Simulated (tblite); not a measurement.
## Run report: C$_{5}$H$_{9}$NOSi, geometry relaxation (part 2 of 4)

The same run, continued: C$_{5}$H$_{9}$NOSi; GFN2-xTB geometry optimisation, gas phase (tblite 0.8.0). It belongs to a series of runs on one base structure; here: H on C replaced by CN.

Geometry of the input (Å):
```
N  4.6555  0.5284  1.0439
C  3.6548  0.4668  0.4267
C  2.4365  0.3624  -0.3638
O  1.2777  0.5992  0.4416
Si -0.2171  0.5146  -0.2440
C  -0.9980  -1.1991  -0.3830
C  -2.3492  -0.5484  0.0414
C  -1.7063  0.6056  0.8905
H  2.3806  -0.6359  -0.8188
H  2.4636  1.1114  -1.1665
H  -0.3089  1.3109  -1.4998
H  -0.9926  -1.6584  -1.3708
H  -0.5935  -1.9054  0.3590
H  -2.9490  -0.1958  -0.8069
H  -3.0047  -1.2101  0.6249
H  -2.2746  1.5403  0.8931
H  -1.4819  0.3257  1.9226
```

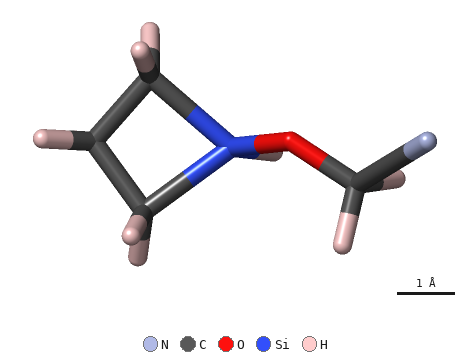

Fig. 1: The geometry at step 32 of the log (stick view, seen at a tilt).

Trajectory as extended XYZ, continued
```
17
Properties=species:S:1:pos:R:3:forces:R:3 step=21 energy=-652.44501
N     4.5812    0.5606    1.1228    0.0730   0.0320   0.0900
C     3.6415    0.4982    0.4783    0.0510   0.0010   0.0710
C     2.4702    0.3950   -0.3597   -0.0570  -0.0120   0.0220
O     1.2991    0.6217    0.3672   -0.1060  -0.0710   0.0380
Si   -0.1904    0.4739   -0.2837   -0.0120  -0.0030  -0.1090
C    -1.0680   -1.2169   -0.4694    0.0670   0.0650  -0.0130
C    -2.3374   -0.5805    0.1320    0.0760   0.0540   0.0100
C    -1.6935    0.6104    0.8667    0.1330   0.0660  -0.0410
H     2.4608   -0.6105   -0.7946    0.0000  -0.0910  -0.0770
H     2.5689    1.1225   -1.1741   -0.0420   0.0630  -0.0670
H    -0.2264    1.3232   -1.4847   -0.0550  -0.0750   0.0030
H    -1.2105   -1.6891   -1.4411   -0.0120   0.0520   0.0830
H    -0.6536   -1.9652    0.2098   -0.0710   0.0020  -0.0570
H    -2.9710   -0.2086   -0.6726   -0.0370  -0.0390   0.0490
H    -2.9312   -1.2441    0.7624    0.0840   0.0450  -0.0130
H    -2.2630    1.5346    0.8202   -0.0320  -0.0910   0.0580
H    -1.4836    0.3868    1.9105   -0.0610   0.0030  -0.0480
17
Properties=species:S:1:pos:R:3:forces:R:3 step=22 energy=-652.45030
N     4.5703    0.5700    1.1449    0.0130   0.0310   0.0450
C     3.6371    0.5048    0.4903    0.1280   0.0040   0.1560
C     2.4753    0.3954   -0.3590   -0.0400  -0.0140   0.0270
O     1.2946    0.6106    0.3534   -0.0470  -0.0640   0.1140
Si   -0.1936    0.4650   -0.2933    0.0320   0.0180  -0.1410
C    -1.0793   -1.2170   -0.4806    0.0470   0.0320  -0.0070
C    -2.3399   -0.5829    0.1419    0.0730   0.0620   0.0330
C    -1.6869    0.6128    0.8623    0.1090   0.0580  -0.0330
H     2.4824   -0.6082   -0.7953   -0.0190  -0.1300  -0.1010
H     2.5814    1.1252   -1.1685   -0.0610   0.0940  -0.1100
H    -0.2247    1.3149   -1.4891   -0.0680  -0.0330  -0.0660
H    -1.2340   -1.6752   -1.4556   -0.0250   0.0300   0.0400
H    -0.6612   -1.9774    0.1813   -0.0620  -0.0070  -0.0280
H    -2.9936   -0.2182   -0.6514   -0.0140  -0.0550   0.0880
H    -2.9120   -1.2462    0.7927    0.0620   0.0480  -0.0530
H    -2.2517    1.5383    0.8096   -0.0600  -0.0640   0.0620
H    -1.4710    0.4002    1.9064   -0.0680  -0.0100  -0.0260
17
Properties=species:S:1:pos:R:3:forces:R:3 step=24 energy=-652.46137
N     4.5490    0.5929    1.1978   -0.0750   0.0290  -0.0140
C     3.6299    0.5193    0.5232    0.0810  -0.0090   0.1280
C     2.4865    0.3954   -0.3565    0.0710  -0.0280   0.0090
O     1.2852    0.5826    0.3287    0.1340  -0.0630   0.1380
Si   -0.1975    0.4464   -0.3219    0.1090   0.0450  -0.0670
C    -1.1028   -1.2164   -0.5060   -0.0320  -0.0480   0.0060
C    -2.3405   -0.5852    0.1658    0.0490   0.0290   0.0280
C    -1.6669    0.6207    0.8506   -0.0140   0.0080   0.0010
H     2.5285   -0.6077   -0.8012   -0.0440  -0.0290  -0.0530
H     2.6052    1.1349   -1.1608   -0.1020   0.0220  -0.0230
H    -0.2243    1.2965   -1.5046   -0.0730   0.0760  -0.2360
H    -1.2900   -1.6443   -1.4856   -0.0540  -0.0050  -0.0600
H    -0.6820   -2.0051    0.1162   -0.0140  -0.0250   0.0370
H    -3.0424   -0.2423   -0.5974    0.0450  -0.0460   0.1270
H    -2.8654   -1.2478    0.8560    0.0280   0.0390  -0.0860
H    -2.2317    1.5427    0.7895   -0.0900   0.0310   0.0380
H    -1.4478    0.4294    1.8963   -0.0180  -0.0270   0.0280
17
Properties=species:S:1:pos:R:3:forces:R:3 step=25 energy=-652.46735
N     4.5389    0.6054    1.2253   -0.0720   0.0290   0.0000
C     3.6268    0.5259    0.5422   -0.0060  -0.0250   0.0130
C     2.4935    0.3944   -0.3549    0.1080  -0.0320  -0.0010
O     1.2832    0.5661    0.3205    0.1720  -0.0610   0.0800
Si   -0.1965    0.4384   -0.3386    0.1080   0.0540   0.0080
C    -1.1144   -1.2165   -0.5184   -0.0450  -0.0570   0.0010
C    -2.3382   -0.5849    0.1783    0.0330  -0.0100   0.0060
C    -1.6559    0.6257    0.8442   -0.0600  -0.0070   0.0160
H     2.5499   -0.6088   -0.8062   -0.0410   0.0620  -0.0020
H     2.6134    1.1405   -1.1578   -0.1070  -0.0480   0.0680
H    -0.2269    1.2887   -1.5188   -0.0550   0.0950  -0.2610
H    -1.3191   -1.6287   -1.5008   -0.0630  -0.0100  -0.0760
H    -0.6938   -2.0190    0.0846    0.0090  -0.0240   0.0510
H    -3.0649   -0.2556   -0.5668    0.0610  -0.0150   0.1050
H    -2.8400   -1.2467    0.8845    0.0090   0.0120  -0.0610
H    -2.2252    1.5445    0.7815   -0.0760   0.0620   0.0150
H    -1.4378    0.4428    1.8913    0.0250  -0.0250   0.0370
17
Properties=species:S:1:pos:R:3:forces:R:3 step=27 energy=-652.47787
N     4.5172    0.6300    1.2751   -0.0540   0.0270   0.0410
C     3.6198    0.5356    0.5753   -0.0350  -0.0380  -0.1390
C     2.5102    0.3896   -0.3514    0.0420  -0.0260   0.0000
O     1.2867    0.5301    0.3103    0.0550  -0.0360  -0.0400
Si   -0.1898    0.4282   -0.3679    0.0030   0.0620   0.0680
C    -1.1354   -1.2179   -0.5411    0.0140   0.0000  -0.0160
C    -2.3316   -0.5846    0.2002    0.0050  -0.0660  -0.0120
C    -1.6390    0.6360    0.8330   -0.0450  -0.0110   0.0180
H     2.5871   -0.6082   -0.8160   -0.0060   0.1120   0.0460
H     2.6205    1.1481   -1.1469   -0.0630  -0.0910   0.1350
H    -0.2373    1.2762   -1.5585    0.0140   0.0150  -0.1160
H    -1.3713   -1.5995   -1.5309   -0.0580   0.0000  -0.0070
H    -0.7153   -2.0437    0.0312    0.0220   0.0100   0.0180
H    -3.1016   -0.2799   -0.5076    0.0510   0.0520   0.0170
H    -2.7922   -1.2438    0.9331   -0.0130  -0.0490   0.0010
H    -2.2176    1.5512    0.7698   -0.0100   0.0340  -0.0200
H    -1.4173    0.4644    1.8823    0.0780   0.0040   0.0060
17
Properties=species:S:1:pos:R:3:forces:R:3 step=28 energy=-652.48051
N     4.5080    0.6382    1.2903   -0.0660   0.0220   0.0280
C     3.6173    0.5376    0.5826    0.0340  -0.0260  -0.0880
C     2.5159    0.3873   -0.3500   -0.0190  -0.0200   0.0080
O     1.2890    0.5176    0.3063   -0.0250  -0.0210  -0.0370
Si   -0.1877    0.4267   -0.3751   -0.0430   0.0520   0.0310
C    -1.1416   -1.2181   -0.5484    0.0330   0.0220  -0.0090
C    -2.3299   -0.5859    0.2067    0.0020  -0.0510   0.0020
C    -1.6356    0.6391    0.8299   -0.0110  -0.0110   0.0130
H     2.5990   -0.6058   -0.8181    0.0070   0.0480   0.0210
H     2.6210    1.1486   -1.1399   -0.0360  -0.0410   0.0800
H    -0.2411    1.2719   -1.5733    0.0390  -0.0270  -0.0350
H    -1.3871   -1.5899   -1.5409   -0.0470   0.0060   0.0350
H    -0.7214   -2.0506    0.0155    0.0190   0.0290  -0.0080
H    -3.1117   -0.2863   -0.4893    0.0420   0.0570  -0.0040
H    -2.7777   -1.2441    0.9486   -0.0100  -0.0540  -0.0050
H    -2.2150    1.5549    0.7660    0.0090  -0.0010  -0.0220
H    -1.4083    0.4709    1.8791    0.0720   0.0160  -0.0090
17
Properties=species:S:1:pos:R:3:forces:R:3 step=29 energy=-652.48191
N     4.5016    0.6429    1.2987   -0.0660   0.0170   0.0150
C     3.6162    0.5381    0.5848    0.0730  -0.0130  -0.0210
C     2.5184    0.3857   -0.3489   -0.0520  -0.0130   0.0120
O     1.2896    0.5104    0.3032   -0.0660  -0.0120  -0.0080
Si   -0.1875    0.4269   -0.3782   -0.0550   0.0350  -0.0090
C    -1.1443   -1.2176   -0.5525    0.0270   0.0310   0.0030
C    -2.3291   -0.5876    0.2102    0.0070  -0.0210   0.0130
C    -1.6343    0.6404    0.8284    0.0080  -0.0110   0.0100
H     2.6058   -0.6036   -0.8187    0.0110  -0.0190  -0.0090
H     2.6208    1.1481   -1.1345   -0.0200   0.0120   0.0180
H    -0.2425    1.2687   -1.5815    0.0490  -0.0420   0.0050
H    -1.3959   -1.5845   -1.5456   -0.0380   0.0080   0.0470
H    -0.7243   -2.0534    0.0069    0.0240   0.0330  -0.0190
H    -3.1161   -0.2887   -0.4798    0.0340   0.0480  -0.0110
H    -2.7700   -1.2452    0.9570   -0.0080  -0.0530  -0.0170
H    -2.2133    1.5571    0.7636    0.0120  -0.0230  -0.0180
H    -1.4020    0.4746    1.8770    0.0620   0.0220  -0.0090
17
Properties=species:S:1:pos:R:3:forces:R:3 step=31 energy=-652.48425
N     4.4891    0.6515    1.3140   -0.0230   0.0090   0.0030
C     3.6165    0.5382    0.5860    0.0170   0.0100   0.0730
C     2.5196    0.3825   -0.3465   -0.0480   0.0000  -0.0070
O     1.2869    0.4987    0.2977   -0.0640  -0.0050   0.0480
Si   -0.1903    0.4289   -0.3841   -0.0160  -0.0170  -0.0590
C    -1.1477   -1.2152   -0.5588   -0.0220   0.0260   0.0220
C    -2.3270   -0.5912    0.2169    0.0190   0.0440   0.0260
C    -1.6316    0.6415    0.8266    0.0220  -0.0050   0.0090
H     2.6168   -0.6013   -0.8201   -0.0030  -0.0940  -0.0440
H     2.6192    1.1481   -1.1253   -0.0070   0.0700  -0.0620
H    -0.2405    1.2615   -1.5939    0.0490  -0.0270   0.0160
H    -1.4137   -1.5763   -1.5494   -0.0190   0.0040   0.0140
H    -0.7275   -2.0557   -0.0085    0.0520   0.0180  -0.0090
H    -3.1197   -0.2893   -0.4645    0.0090   0.0200  -0.0170
H    -2.7580   -1.2504    0.9682   -0.0090  -0.0430  -0.0270
H    -2.2104    1.5581    0.7585   -0.0010  -0.0330  -0.0010
H    -1.3887    0.4821    1.8732    0.0440   0.0230   0.0150
17
Properties=species:S:1:pos:R:3:forces:R:3 step=32 energy=-652.48529
N     4.4771    0.6618    1.3356   -0.0820  -0.0060  -0.0790
C     3.6159    0.5416    0.5941   -0.0080   0.0210   0.1390
C     2.5228    0.3813   -0.3451   -0.0190  -0.0040  -0.0050
O     1.2833    0.4880    0.2903    0.0070  -0.0120   0.0370
Si   -0.1928    0.4263   -0.3947    0.0140  -0.0440  -0.0500
C    -1.1561   -1.2144   -0.5676   -0.0650  -0.0220   0.0150
C    -2.3262   -0.5943    0.2273   -0.0120   0.0430   0.0180
C    -1.6258    0.6426    0.8243    0.0170  -0.0070   0.0110
H     2.6318   -0.6009   -0.8224   -0.0220  -0.0630  -0.0250
H     2.6238    1.1512   -1.1201   -0.0140   0.0570  -0.0560
H    -0.2351    1.2554   -1.6054    0.0420  -0.0090   0.0020
H    -1.4401   -1.5661   -1.5580    0.0100   0.0170   0.0460
H    -0.7312   -2.0634   -0.0317    0.0360   0.0520  -0.0240
H    -3.1316   -0.2936   -0.4434    0.0570  -0.0130   0.0310
H    -2.7441   -1.2564    0.9866    0.0190   0.0060  -0.0750
H    -2.2042    1.5589    0.7494   -0.0110  -0.0340   0.0150
H    -1.3744    0.4943    1.8709    0.0290   0.0200   0.0010
17
Properties=species:S:1:pos:R:3:forces:R:3 step=34 energy=-652.48743
N     4.4723    0.6646    1.3385    0.0400   0.0050   0.0250
C     3.6138    0.5407    0.5964   -0.1800   0.0040  -0.0190
C     2.5201    0.3794   -0.3451    0.0120   0.0000  -0.0260
O     1.2805    0.4842    0.2929    0.0270  -0.0180  -0.0150
Si   -0.1937    0.4271   -0.3992    0.0360  -0.0450   0.0070
C    -1.1576   -1.2126   -0.5672   -0.0180  -0.0040   0.0000
C    -2.3233   -0.5931    0.2301    0.0040   0.0090   0.0050
C    -1.6232    0.6425    0.8254    0.0250   0.0090   0.0040
H     2.6305   -0.6045   -0.8249   -0.0310   0.0240   0.0120
H     2.6188    1.1540   -1.1201   -0.0140  -0.0210   0.0110
H    -0.2294    1.2528   -1.6105    0.0380   0.0090  -0.0140
H    -1.4467   -1.5653   -1.5534    0.0030  -0.0040  -0.0250
H    -0.7276   -2.0592   -0.0345    0.0460   0.0150   0.0090
H    -3.1252   -0.2900   -0.4400   -0.0100   0.0070  -0.0130
H    -2.7419   -1.2606    0.9813   -0.0050  -0.0020   0.0000
H    -2.2065    1.5547    0.7496   -0.0060  -0.0020   0.0240
H    -1.3679    0.4970    1.8709    0.0330   0.0140   0.0160
17
Properties=species:S:1:pos:R:3:forces:R:3 step=35 energy=-652.48834
N     4.4662    0.6687    1.3449    0.0380   0.0040   0.0350
C     3.6094    0.5418    0.6015   -0.1710   0.0020  -0.0540
C     2.5202    0.3784   -0.3454    0.0070  -0.0010  -0.0190
O     1.2794    0.4790    0.2918    0.0210  -0.0200  -0.0400
Si   -0.1934    0.4250   -0.4042    0.0260  -0.0260   0.0250
C    -1.1616   -1.2121   -0.5695    0.0140  -0.0020  -0.0130
C    -2.3222   -0.5928    0.2344    0.0090  -0.0170  -0.0070
C    -1.6197    0.6431    0.8252    0.0260   0.0090   0.0000
H     2.6336   -0.6058   -0.8265   -0.0290   0.0580   0.0240
H     2.6179    1.1560   -1.1189   -0.0120  -0.0490   0.0310
H    -0.2249    1.2502   -1.6162    0.0370   0.0070  -0.0080
H    -1.4562   -1.5618   -1.5550    0.0030  -0.0100  -0.0300
H    -0.7261   -2.0592   -0.0422    0.0300   0.0080   0.0140
H    -3.1265   -0.2903   -0.4326   -0.0200   0.0120  -0.0130
H    -2.7368   -1.2636    0.9845   -0.0090   0.0080   0.0190
H    -2.2058    1.5534    0.7479    0.0030   0.0070   0.0280
H    -1.3604    0.5020    1.8706    0.0280   0.0100   0.0080
17
Properties=species:S:1:pos:R:3:forces:R:3 step=37 energy=-652.48999
N     4.4474    0.6793    1.3618   -0.0230  -0.0040   0.0090
C     3.5950    0.5453    0.6138   -0.0220   0.0090  -0.0190
C     2.5204    0.3753   -0.3458   -0.0240   0.0020   0.0090
O     1.2767    0.4629    0.2849   -0.0190  -0.0150  -0.0240
Si   -0.1931    0.4191   -0.4154   -0.0150   0.0230   0.0060
C    -1.1709   -1.2108   -0.5776    0.0440  -0.0100  -0.0250
C    -2.3195   -0.5939    0.2448    0.0170  -0.0270  -0.0220
C    -1.6108    0.6452    0.8237    0.0120  -0.0050  -0.0060
H     2.6439   -0.6054   -0.8292   -0.0140   0.0400   0.0080
H     2.6167    1.1583   -1.1126   -0.0040  -0.0380   0.0030
H    -0.2143    1.2418   -1.6303    0.0330   0.0070   0.0080
H    -1.4794   -1.5514   -1.5622    0.0090  -0.0200  -0.0170
H    -0.7235   -2.0599   -0.0633   -0.0060  -0.0070   0.0130
H    -3.1329   -0.2919   -0.4127   -0.0110   0.0010   0.0150
H    -2.7217   -1.2696    0.9979   -0.0060   0.0400   0.0220
H    -2.2017    1.5525    0.7443    0.0240   0.0110   0.0310
H    -1.3392    0.5151    1.8680    0.0060  -0.0050  -0.0090
17
Properties=species:S:1:pos:R:3:forces:R:3 step=38 energy=-652.49041
N     4.4413    0.6821    1.3663   -0.0390  -0.0060   0.0000
C     3.5902    0.5465    0.6168    0.0300   0.0110   0.0100
C     2.5199    0.3744   -0.3456   -0.0290   0.0050   0.0130
O     1.2755    0.4576    0.2821   -0.0310  -0.0080   0.0040
Si   -0.1933    0.4180   -0.4181   -0.0230   0.0280  -0.0140
C    -1.1723   -1.2105   -0.5804    0.0280  -0.0120  -0.0190
C    -2.3185   -0.5947    0.2469    0.0160  -0.0100  -0.0170
C    -1.6083    0.6458    0.8229    0.0020  -0.0090  -0.0050
H     2.6468   -0.6042   -0.8297   -0.0070   0.0060  -0.0070
H     2.6162    1.1579   -1.1103   -0.0030  -0.0120  -0.0220
H    -0.2114    1.2391   -1.6337    0.0300   0.0130   0.0050
H    -1.4845   -1.5487   -1.5648    0.0120  -0.0220  -0.0110
H    -0.7232   -2.0601   -0.0688   -0.0090  -0.0130   0.0110
H    -3.1352   -0.2925   -0.4070   -0.0010  -0.0060   0.0220
H    -2.7172   -1.2700    1.0026   -0.0020   0.0410   0.0120
H    -2.1998    1.5529    0.7444    0.0250   0.0080   0.0260
H    -1.3331    0.5184    1.8666    0.0020  -0.0130  -0.0080
17
Properties=species:S:1:pos:R:3:forces:R:3 step=39 energy=-652.49075
N     4.4367    0.6839    1.3696   -0.0430  -0.0050  -0.0020
C     3.5869    0.5475    0.6188    0.0520   0.0100   0.0260
C     2.5189    0.3738   -0.3452   -0.0260   0.0060   0.0110
O     1.2740    0.4535    0.2802   -0.0320  -0.0010   0.0240
Si   -0.1939    0.4177   -0.4203   -0.0210   0.0210  -0.0270
C    -1.1727   -1.2104   -0.5828    0.0050  -0.0110  -0.0080
C    -2.3173   -0.5953    0.2479    0.0100   0.0070  -0.0070
C    -1.6064    0.6461    0.8222   -0.0050  -0.0080  -0.0030
H     2.6485   -0.6031   -0.8302   -0.0030  -0.0190  -0.0140
H     2.6157    1.1573   -1.1090   -0.0060   0.0070  -0.0350
H    -0.2089    1.2374   -1.6361    0.0270   0.0210  -0.0030
H    -1.4876   -1.5472   -1.5668    0.0150  -0.0230  -0.0060
H    -0.7233   -2.0604   -0.0723   -0.0070  -0.0150   0.0060
H    -3.1368   -0.2932   -0.4028    0.0060  -0.0100   0.0190
H    -2.7139   -1.2691    1.0061    0.0040   0.0340   0.0050
H    -2.1981    1.5533    0.7452    0.0220   0.0060   0.0200
H    -1.3289    0.5203    1.8655    0.0020  -0.0200  -0.0060
17
Properties=species:S:1:pos:R:3:forces:R:3 step=41 energy=-652.49151
N     4.4274    0.6867    1.3757   -0.0240   0.0010   0.0120
C     3.5806    0.5495    0.6219    0.0330   0.0000   0.0100
C     2.5151    0.3731   -0.3443    0.0000   0.0030  -0.0060
O     1.2694    0.4464    0.2791   -0.0070   0.0160   0.0270
Si   -0.1959    0.4189   -0.4255    0.0010  -0.0070  -0.0280
C    -1.1720   -1.2110   -0.5869   -0.0310   0.0020   0.0150
C    -2.3137   -0.5959    0.2487   -0.0110   0.0270   0.0170
C    -1.6029    0.6462    0.8212   -0.0030   0.0050   0.0000
H     2.6492   -0.6020   -0.8318   -0.0020  -0.0320  -0.0040
H     2.6126    1.1557   -1.1092   -0.0190   0.0180  -0.0210
H    -0.2011    1.2368   -1.6411    0.0150   0.0330  -0.0160
H    -1.4913   -1.5475   -1.5700    0.0190  -0.0210   0.0060
H    -0.7225   -2.0611   -0.0762   -0.0010  -0.0070  -0.0080
H    -3.1377   -0.2937   -0.3953    0.0020  -0.0070  -0.0120
H    -2.7087   -1.2652    1.0109    0.0110  -0.0030   0.0090
H    -2.1944    1.5537    0.7494    0.0090   0.0050   0.0040
H    -1.3211    0.5216    1.8635    0.0080  -0.0330  -0.0050
17
Properties=species:S:1:pos:R:3:forces:R:3 step=42 energy=-652.49182
N     4.4242    0.6870    1.3773   -0.0130   0.0030   0.0190
C     3.5787    0.5500    0.6223    0.0090  -0.0050  -0.0100
C     2.5129    0.3730   -0.3443    0.0110  -0.0020  -0.0120
O     1.2674    0.4451    0.2802    0.0080   0.0200   0.0060
Si   -0.1967    0.4198   -0.4276    0.0140  -0.0140  -0.0170
C    -1.1716   -1.2115   -0.5876   -0.0280   0.0100   0.0180
C    -2.3125   -0.5955    0.2486   -0.0190   0.0210   0.0200
C    -1.6018    0.6460    0.8214    0.0070   0.0120  -0.0020
H     2.6476   -0.6024   -0.8324   -0.0040  -0.0170   0.0080
H     2.6102    1.1552   -1.1107   -0.0250   0.0080   0.0000
H    -0.1968    1.2384   -1.6429    0.0090   0.0290  -0.0130
H    -1.4909   -1.5496   -1.5701    0.0160  -0.0180   0.0100
H    -0.7213   -2.0608   -0.0758   -0.0010   0.0000  -0.0120
H    -3.1366   -0.2932   -0.3943   -0.0080  -0.0010  -0.0270
H    -2.7081   -1.2636    1.0110    0.0100  -0.0180   0.0180
H    -2.1932    1.5537    0.7519    0.0030   0.0070   0.0010
H    -1.3185    0.5204    1.8632    0.0110  -0.0340  -0.0080
```

The GFN2-xTB geometry optimisation behind this (17 atoms in its input) took 0.77 s (wall time) on one thread of Arm Neoverse N1, with a peak memory of 0.18 GiB. The host was shared, so the time is rough.
